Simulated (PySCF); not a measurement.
**C$_{5}$H$_{6}$FN$_{3}$O: density, localisation and related maps**

```tsv
atom	x (Å)	y (Å)	z (Å)
C	-2.4644	-0.9509	0.0744
C	-1.9765	0.4396	-0.2224
O	-2.6991	1.3686	-0.4888
C	-0.5129	0.5865	-0.1507
N	0.3333	-0.4312	0.0404
N	1.5225	0.0909	0.0465
C	2.7077	-0.6902	0.2234
N	1.5638	1.3940	-0.1235
C	0.2944	1.7403	-0.2540
F	-0.0713	2.9882	-0.4357
H	-2.2822	-1.1715	1.1244
H	-1.9057	-1.6716	-0.5160
H	-3.5280	-1.0238	-0.1331
H	2.4048	-1.7143	0.4275
H	3.2879	-0.2924	1.0557
H	3.3181	-0.6532	-0.6796
```

Geometry: GFN2-xTB.

Theory: PBE0/pcSseg-1, SCF density, gas phase, non-relativistic in PySCF 2.14.0.

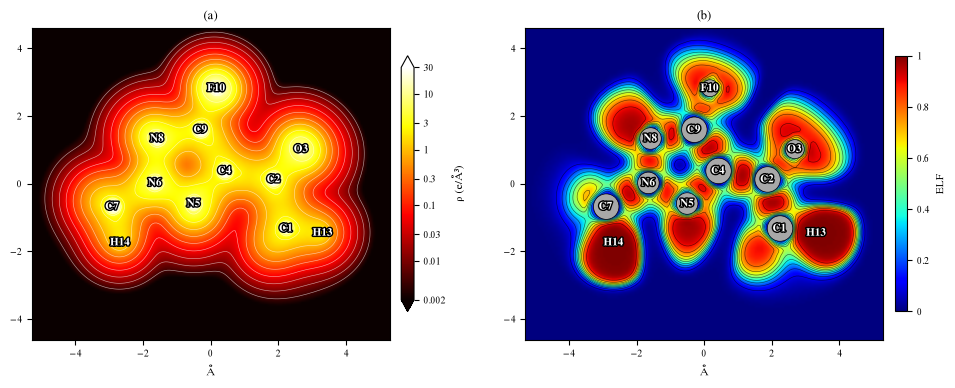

Figure 1. (a) electron density; (b) ELF on the plane of atoms C4, C9 and F10. Grey discs cover the atomic cores in the ELF map.

> Read the bonding off the picture.

- Atoms in the plane: C, O, N, F and H.
- C–O (1.21 Å): ρ at the midpoint is about 3.3 e/Å³; the ELF peaks at about 0.85 between the atoms: a multiple bond.
- N–N (1.30 Å): the density is about 2.8 e/Å³ at the midpoint; the ELF peaks at about 0.90 between the atoms; a covalent bond.
- C–F (1.31 Å): ρ is about 2.5 e/Å³ halfway; the ELF peaks at about 0.85 between the atoms; a polar covalent bond.
- C–N (1.32 Å): ρ at the midpoint is about 2.6 e/Å³; the ELF peaks at about 0.90 between the atoms (a covalent bond).
- C–C (1.41 Å): the density is about 2 e/Å³ at the midpoint; the ELF peaks at about 0.95 between the atoms (localised, covalent bonding).
- The ELF also peaks beside N5, O3, N8 and F10, away from the bonds: lone-pair regions.

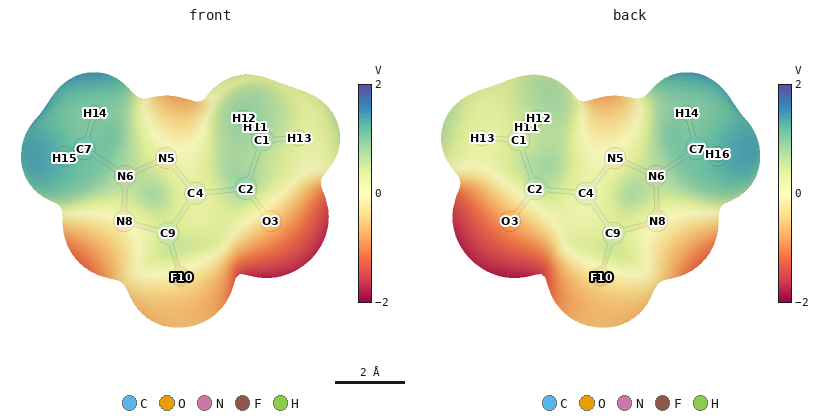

Figure 2. The molecular electrostatic potential painted on the density surface at 0.002 e/bohr³, seen from the front and from behind; the colour scale runs from red (negative) to blue (positive).

> Describe the electrostatic potential map.

The most negative region (about −1.8 V, or −42 kcal/mol for a unit charge) lies over O3, the most positive (about +1.5 V, or +35 kcal/mol for a unit charge) over C7, H14, H15 and H16. O3 is a likely acceptor of a hydrogen bond.

> How polar is the molecule by this calculation?

Its dipole moment is 5.12 D.

Cost: the PBE0/pcSseg-1 NMR shielding run behind this (16 atoms in its input) took 1.8 min (wall time) on one thread (processor not recorded).
